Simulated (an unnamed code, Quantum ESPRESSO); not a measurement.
## Mode couplings of AlNi in the L11 ordering in a second program

What λ does ph.x give for AlNi in the L11 ordering, and how does it hang on the broadening? The first relaxation steps of the session are not shown, so no cell shown is the starting entry, unless a step says so.

Program: the unnamed code and Quantum ESPRESSO 7.5. Level of theory: DFT LDA, scalar-relativistic, plane waves, PAW, in the first sound run; inputs show where later runs differ. Results are calculated unless marked as measured.

The structure was built from a prototype and need not be the compound's stable phase.

**1. The cell after earlier relaxation steps**

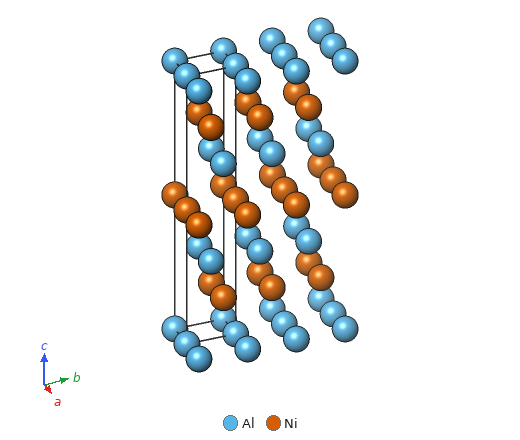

Start, viewed slightly off an axis; aluminium blue, nickel orange. 2×3×1 cells are drawn. This picture shows the conventional cell, with its axes. Some periodic images of atoms are drawn too.

Structure file:

```cif
data_structure
_symmetry_space_group_name_H-M 'P 1'
_symmetry_Int_Tables_number 1
_cell_length_a 4.1181
_cell_length_b 4.1181
_cell_length_c 4.1181
_cell_angle_alpha 37.864
_cell_angle_beta 37.864
_cell_angle_gamma 37.864
_cell_volume 23.61
loop_
_atom_site_label
_atom_site_type_symbol
_atom_site_fract_x
_atom_site_fract_y
_atom_site_fract_z
_atom_site_occupancy
Al1 Al 0.00000 0.00000 0.00000 1
Ni2 Ni 0.50000 0.50000 0.50000 1
```

**2. Tight relaxation**

Phonons are second derivatives about the minimum, so the remaining forces must be small: the thresholds are tightened. Earlier relaxation steps are not shown.

input.yaml

```yaml
crystal:
  lattice:
    - [3.4641173601, 1.5746005882, 1.5746005882]
    - [1.5746005882, 3.4641173601, 1.5746005882]
    - [1.5746005882, 1.5746005882, 3.4641173601]
  atoms:
    - { symbol: Al, position: [0.0, 0.0, 0.0] }
    - { symbol: Ni, position: [0.5, 0.5, 0.5] }
kpoints:
  mp_grid: { grid: [12, 12, 12] }
hamiltonian:
  xc: lda
scf:
  occupations: { method: methfessel_paxton, width: 0.2 }
output:
  forces: true
  stress: true
  eigenvalues: true
relax:
  adjacent_minimum: "off"
  f_tol: 0.001
  max_steps: 60
  cell: { stress_tol: 0.01 }
```

On the command line:

```console
> dft run input.yaml --threads 4 --pin off --max-ram 8192MiB --backend cpu --events-out ev --progress --plain --runs-dir out
```

Numbers of over 12 decimals in the logs are rounded to 6 here.

What it wrote:

```text
[the first part of the log is left out]
  E_xc         = -125.938942
  E_vxc        = -141.356674  (∫ρ·V_xc dr)
  E_paw        = -2009.005021  (= ΣΔE_a)
  E_vpaw       = -534.163141  (= ΣTr[D̂ρ^β])
  E_aug_tail   = 0.000434  (compensation charges beyond the density's cutoff)
  E_ewald      = -2491.378445
  E_core_change = 0.489837  (= ΣΔE_core)
  E_smearing   = 0.001122  (= −TS)
  E_closure    = 0.000000  (closes the sum)
  Σ components = -6287.125326   (vs F -6287.125326, Δ=0.00e0)
--- Forces (eV/Å), atoms counted from 1 ---
  atom   1  Al    -0.00000000     0.00000000     0.00000000
  atom   2  Ni     0.00000000    -0.00000000    -0.00000000
  max |Σ_I F_I| component: 4.03e-28 eV/Å
--- Stress (GPa, compression-positive) ---
       -0.000064       0.000082       0.000082
        0.000082      -0.000064       0.000082
        0.000082       0.000082      -0.000064
  P = ⅓ Tr σ = -0.0001 GPa (-0.001 kbar)
--- Band table (eV; the first three rows and the last of 189) ---
  k-point 0: bands = ["-88.6815", "-49.7235", "-49.3737", "-49.3737", "2.4976", "9.7890", "11.8383", "11.8383", "11.9227", "12.3017", "12.3017", "16.5442", "28.3109", "28.3109", "28.9052"]
  k-point 1: bands = ["-88.6809", "-49.7228", "-49.3790", "-49.3750", "2.6998", "9.8851", "11.4490", "11.8035", "11.9153", "12.2790", "12.8598", "16.6780", "25.6512", "27.0905", "28.8101"]
  k-point 2: bands = ["-88.6793", "-49.7211", "-49.3936", "-49.3787", "3.2999", "10.1151", "11.0387", "11.6244", "12.1074", "12.2425", "13.6108", "17.1012", "22.4213", "25.9414", "27.3953"]
  k-point 188: bands = ["-88.6815", "-49.7241", "-49.3737", "-49.3737", "4.3261", "6.0920", "11.0847", "11.8350", "11.8350", "12.3675", "12.3675", "23.4836", "27.1350", "27.1350", "27.9109"]
--- Relaxed structure (3 steps of the walk, 3 accepted, 1 SCFs on fresh bases) ---
  F+E_penalty+E_count = -6287.12532574 eV   max|allowed force component| = 2.025e-28 eV/Å   (the final SCF, on the basis selected at the relaxed cell)
  cell:  # Å, volume = 23.6099 Å³
    - [3.463967, 1.574444, 1.574444]
    - [1.574444, 3.463967, 1.574444]
    - [1.574444, 1.574444, 3.463967]
  atoms:
    - { symbol: Al, position: [0, 0, 0] }
    - { symbol: Ni, position: [0.5, 0.5, 0.500000] }
```

It took 4.4 s on 4 threads of Arm Neoverse V1, shared host; peak memory 0.37 GiB; 16 s of CPU time.

Little changed from the start: no atom moved by 0.005 Å and no cell edge by 0.1 %.

This step gave:

| Item | Value |
| --- | --- |
| pressure | -6.36e-5 GPa |
| volume per atom | 11.80 Å³ |
| metallic on mesh | yes |
| gap on the k-mesh | 0 eV |

The largest force is now zero by symmetry and the largest stress component 8.2e-5 GPa.

**3. Ground state with pw.x**

ph.x needs a tightly converged ground state on the same k mesh; the cell is that of the step before.

This step: DFT LDA, scalar-relativistic, plane waves, GBRV ultrasoft pseudopotentials (Quantum ESPRESSO 7.5).

pw.in

```
&CONTROL
  calculation = 'scf'
  prefix      = 'x'
  outdir      = './tmp'
  pseudo_dir  = './pseudo'
  tprnfor     = .true.
  tstress     = .true.
/
&SYSTEM
  ibrav       = 0
  nat         = 2
  ntyp        = 2
  ecutwfc     = 52.0
  ecutrho     = 416.0
  occupations = 'smearing'
  smearing    = 'mp'
  degauss     = 0.01469973
  nbnd        = 20
/
&ELECTRONS
  conv_thr    = 1.0d-11
  mixing_beta = 0.5
/
ATOMIC_SPECIES
 Al     26.9815  Al.upf
 Ni     58.6934  Ni.upf
CELL_PARAMETERS angstrom
     3.463967221    1.574443660    1.574443660
     1.574443660    3.463967221    1.574443660
     1.574443660    1.574443660    3.463967221
ATOMIC_POSITIONS crystal
 Al     0.000000000   0.000000000   0.000000000
 Ni     0.500000000   0.500000000   0.500000000
K_POINTS automatic
 10 10 10 0 0 0
```

On the command line:

```console
> OMP_NUM_THREADS=1 mpirun -n 4 pw.x -nk 4 -in pw.in > pw.x.log
```

What it wrote:

```text
Program PWSCF v.7.5

     This program is part of the open-source Quantum ESPRESSO suite
     for quantum simulation of materials; please cite
         "P. Giannozzi et al., J. Phys.:Condens. Matter 21 395502 (2009);
         "P. Giannozzi et al., J. Phys.:Condens. Matter 29 465901 (2017);
         "P. Giannozzi et al., J. Chem. Phys. 152 154105 (2020);
     in publications or presentations arising from this work. More details at

     Message from routine setup:
     using ibrav=0 with symmetry is DISCOURAGED, use correct ibrav instead

     G-vector sticks info
     --------------------
     sticks:   dense  smooth     PW     G-vecs:    dense   smooth      PW
     Sum        1239     611    213                22943     8067    1657

     Using Slab Decomposition

     bravais-lattice index     =            0
     lattice parameter (alat)  =       7.7816  a.u.
     unit-cell volume          =     159.3273 (a.u.)^3
     number of atoms/cell      =            2
     number of atomic types    =            2
     number of electrons       =        21.00
     number of Kohn-Sham states=           20
     kinetic-energy cutoff     =      52.0000  Ry
     charge density cutoff     =     416.0000  Ry
     scf convergence threshold =      1.0E-11
     mixing beta               =       0.5000
     number of iterations used =            8  plain     mixing
     Exchange-correlation=  SLA  PZ   NOGX NOGC
                           (   1   1   0   0   0   0   0)

     celldm(1)=   7.781638  celldm(2)=   0.000000  celldm(3)=   0.000000
     celldm(4)=   0.000000  celldm(5)=   0.000000  celldm(6)=   0.000000

     crystal axes: (cart. coord. in units of alat)
               a(1) = (   0.841205   0.382345   0.382345 )
               a(2) = (   0.382345   0.841205   0.382345 )
               a(3) = (   0.382345   0.382345   0.841205 )

     reciprocal axes: (cart. coord. in units 2 pi/alat)
               b(1) = (  1.660445 -0.518869 -0.518869 )
               b(2) = ( -0.518869  1.660445 -0.518869 )
               b(3) = ( -0.518869 -0.518869  1.660445 )

     PseudoPot. # 1 for Al read from file:
     ./pseudo/Al.upf
     Pseudo is Ultrasoft + core correction, Zval =  3.0
     Using radial grid of  893 points,  3 beta functions with:
                l(1) =   0
                l(2) =   1
                l(3) =   2
     Q(r) pseudized with  8 coefficients,  rinner =    0.900   0.900   0.900
                                                       0.900   0.900

     PseudoPot. # 2 for Ni read from file:
     ./pseudo/Ni.upf
     Pseudo is Ultrasoft + core correction, Zval = 18.0
     Using radial grid of  865 points,  6 beta functions with:
                l(1) =   0
                l(2) =   0
                l(3) =   1
                l(4) =   1
                l(5) =   2
                l(6) =   2
     Q(r) pseudized with 10 coefficients,  rinner =    0.980   0.980   0.980
                                                       0.980   0.980

     atomic species   valence    mass     pseudopotential
     Al                3.00    26.98150     Al( 1.00)
     Ni               18.00    58.69340     Ni( 1.00)

     12 Sym. Ops., with inversion, found

   Cartesian axes

     site n.     atom                  positions (alat units)
         1        Al     tau(   1) = (   0.0000000   0.0000000   0.0000000  )
         2        Ni     tau(   2) = (   0.8029469   0.8029469   0.8029469  )

     number of k points=   116  Methfessel-Paxton smearing, width (Ry)=  0.0147

     Number of k-points >= 100: set verbosity='high' to print them.

     Dense  grid:    22943 G-vectors     FFT dimensions: (  54,  54,  54)

     Smooth grid:     8067 G-vectors     FFT dimensions: (  36,  36,  36)

     Check: negative core charge=   -0.000006

     Initial potential from superposition of free atoms

     starting charge      18.9978, renormalised to      21.0000
     Starting wfcs are   17 randomized atomic wfcs +    3 random wfcs

     Self-consistent Calculation

     iteration #  1     ecut=    52.00 Ry     beta= 0.50
     Davidson diagonalization with overlap
     ethr =  1.00E-02,  avg # of iterations =  6.1

     total energy              =    -319.80509608 Ry
     estimated scf accuracy    <      57.31057307 Ry

     iteration #  2     ecut=    52.00 Ry     beta= 0.50
     Davidson diagonalization with overlap
     ethr =  1.00E-02,  avg # of iterations =  3.0

     total energy              =    -350.34559095 Ry
     estimated scf accuracy    <      46.62816668 Ry

     iteration #  3     ecut=    52.00 Ry     beta= 0.50
     Davidson diagonalization with overlap
     ethr =  1.00E-02,  avg # of iterations =  2.6

     total energy              =    -350.34587160 Ry
     estimated scf accuracy    <      10.33631795 Ry

     iteration #  4     ecut=    52.00 Ry     beta= 0.50
     Davidson diagonalization with overlap
     ethr =  1.00E-02,  avg # of iterations =  2.0

     total energy              =    -349.92674037 Ry
     estimated scf accuracy    <       3.38653472 Ry

     iteration #  5     ecut=    52.00 Ry     beta= 0.50
     Davidson diagonalization with overlap
     ethr =  1.00E-02,  avg # of iterations =  1.3

     total energy              =    -349.55306472 Ry
     estimated scf accuracy    <       1.00296930 Ry

     iteration #  6     ecut=    52.00 Ry     beta= 0.50
     Davidson diagonalization with overlap
     ethr =  4.78E-03,  avg # of iterations =  2.2

     total energy              =    -350.24200174 Ry
     estimated scf accuracy    <       2.89809493 Ry

     iteration #  7     ecut=    52.00 Ry     beta= 0.50
     Davidson diagonalization with overlap
     ethr =  4.78E-03,  avg # of iterations =  1.0

     total energy              =    -349.72897333 Ry
     estimated scf accuracy    <       3.53513384 Ry

     iteration #  8     ecut=    52.00 Ry     beta= 0.50
     Davidson diagonalization with overlap
     ethr =  4.78E-03,  avg # of iterations =  1.0

     total energy              =    -349.90560757 Ry
     estimated scf accuracy    <       0.15481306 Ry

     iteration #  9     ecut=    52.00 Ry     beta= 0.50
     Davidson diagonalization with overlap
     ethr =  7.37E-04,  avg # of iterations =  1.1

     total energy              =    -349.90046172 Ry
     estimated scf accuracy    <       0.02547914 Ry

     iteration # 10     ecut=    52.00 Ry     beta= 0.50
     Davidson diagonalization with overlap
     ethr =  1.21E-04,  avg # of iterations =  2.2

     total energy              =    -349.91385289 Ry
     estimated scf accuracy    <       0.10580499 Ry

     iteration # 11     ecut=    52.00 Ry     beta= 0.50
     Davidson diagonalization with overlap
     ethr =  1.21E-04,  avg # of iterations =  1.2

     total energy              =    -349.91212781 Ry
     estimated scf accuracy    <       0.06463157 Ry

     iteration # 12     ecut=    52.00 Ry     beta= 0.50
     Davidson diagonalization with overlap
     ethr =  1.21E-04,  avg # of iterations =  1.0

     total energy              =    -349.90371611 Ry
     estimated scf accuracy    <       0.04679301 Ry

     iteration # 13     ecut=    52.00 Ry     beta= 0.50
     Davidson diagonalization with overlap
     ethr =  1.21E-04,  avg # of iterations =  1.1

     total energy              =    -349.90668283 Ry
     estimated scf accuracy    <       0.00176822 Ry

     iteration # 14     ecut=    52.00 Ry     beta= 0.50
     Davidson diagonalization with overlap
     ethr =  8.42E-06,  avg # of iterations =  1.9

     total energy              =    -349.90657008 Ry
     estimated scf accuracy    <       0.00123678 Ry

     iteration # 15     ecut=    52.00 Ry     beta= 0.50
     Davidson diagonalization with overlap
     ethr =  5.89E-06,  avg # of iterations =  1.1

     total energy              =    -349.90649347 Ry
     estimated scf accuracy    <       0.00040202 Ry

     iteration # 16     ecut=    52.00 Ry     beta= 0.50
     Davidson diagonalization with overlap
     ethr =  1.91E-06,  avg # of iterations =  1.9

     total energy              =    -349.90653586 Ry
     estimated scf accuracy    <       0.00000445 Ry

     iteration # 17     ecut=    52.00 Ry     beta= 0.50
     Davidson diagonalization with overlap
     ethr =  2.12E-08,  avg # of iterations =  1.2

     total energy              =    -349.90653477 Ry
     estimated scf accuracy    <       0.00001027 Ry

     iteration # 18     ecut=    52.00 Ry     beta= 0.50
     Davidson diagonalization with overlap
     ethr =  2.12E-08,  avg # of iterations =  1.0

     total energy              =    -349.90653561 Ry
     estimated scf accuracy    <       0.00000009 Ry

     iteration # 19     ecut=    52.00 Ry     beta= 0.50
     Davidson diagonalization with overlap
     ethr =  4.21E-10,  avg # of iterations =  2.0

     total energy              =    -349.90653562 Ry
     estimated scf accuracy    <          5.5E-10 Ry

     iteration # 20     ecut=    52.00 Ry     beta= 0.50
     Davidson diagonalization with overlap
     ethr =  2.62E-12,  avg # of iterations =  2.0

     total energy              =    -349.90653562 Ry
     estimated scf accuracy    <          5.8E-10 Ry

     iteration # 21     ecut=    52.00 Ry     beta= 0.50
     Davidson diagonalization with overlap
     ethr =  2.62E-12,  avg # of iterations =  1.9

     End of self-consistent calculation

     Number of k-points >= 100: set verbosity='high' to print the bands.

     the Fermi energy is    13.5610 ev

!    total energy              =    -349.90653562 Ry
     estimated scf accuracy    <          8.4E-12 Ry
     smearing contrib. (-TS)   =       0.00017792 Ry
     internal energy E=F+TS    =    -349.90671353 Ry

     The total energy is F=E-TS. E is the sum of the following terms:
     one-electron contribution =    -276.43417285 Ry
     hartree contribution      =     149.10927138 Ry
     xc contribution           =     -39.46887375 Ry
     ewald contribution        =    -183.11293831 Ry

     convergence has been achieved in  21 iterations

     Forces acting on atoms (cartesian axes, Ry/au):

     atom    1 type  1   force =     0.00000000    0.00000000    0.00000000
     atom    2 type  2   force =     0.00000000    0.00000000   -0.00000000

     Total force =     0.000000     Total SCF correction =     0.000000

     Computing stress (Cartesian axis) and pressure

          total   stress  (Ry/bohr**3)                   (kbar)     P=        0.96
   0.00000652   0.00000335   0.00000335            0.96        0.49        0.49
   0.00000335   0.00000652   0.00000335            0.49        0.96        0.49
   0.00000335   0.00000335   0.00000652            0.49        0.49        0.96

     Writing all to output data dir ./tmp/x.save/ :
     XML data file, charge density, pseudopotentials, collected wavefunctions

   JOB DONE.
```

Numbers from this step:

* pressure: 0.09600 GPa

With these potentials, mesh and smearing the cell is at 0.096 GPa.

(Part 1 of 3 ends here.)

[Logs are printed without paths, hosts, clocks, repeated set-up lines and the standing remarks that a program may print on its own settings, such as how far it seeks lower states.]

[Hosts, paths, dates, database ids (printed as entryN), source tags and the programs' standing remarks are cut or masked in the printed files.]
